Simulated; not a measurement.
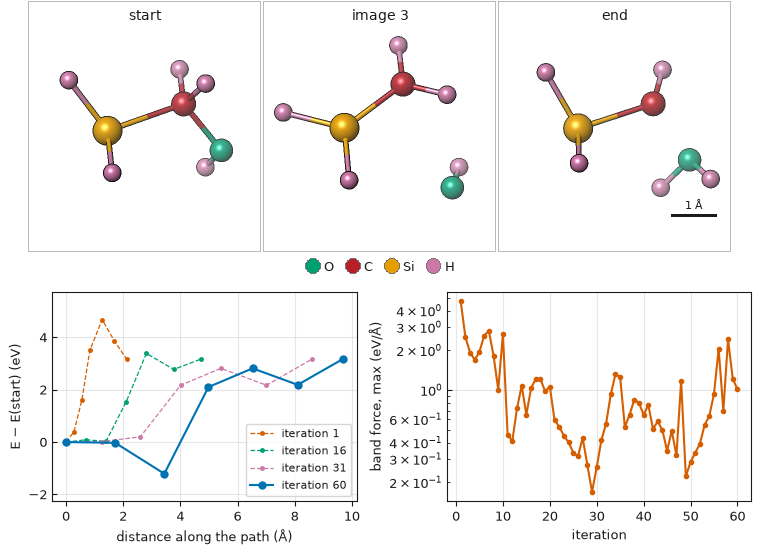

A search for the minimum-energy path of CH$_{5}$OSi (multiplicity 2) by the nudged elastic band. Images are numbered from 0 (start) to 6 (end). The plot follows the band through its iterations. The picture is a ball-and-stick view, seen at a tilt.

These are results of UKS BHLYP-D4/6-31G*, not measurements. Set-up: 5 movable images; climbing image; force threshold 0.05 eV/Å; iteration limit 60; starting path through a guess of the saddle point.

### Judge this run.

The result isn't final. The band hadn't converged when the run stopped after 60 iterations. The largest component of the band force went from 4.7 to 1 eV/Å. The first iteration put the highest image at 4.68 eV. Relative to the start the highest point is image 6 at +3.17 eV and the end lies at +3.17 eV, but the profile dips to −1.21 eV at image 2 on the way, so there may be an intermediate minimum, or an end is no minimum.

Cost: the BHLYP-D4/6-31G* path search behind this (8 atoms in its input) lasted 8.6 min of wall time on one thread of Intel Xeon 6975P-C (Granite Rapids). The host was shared, so the time is rough. The program was a development build.
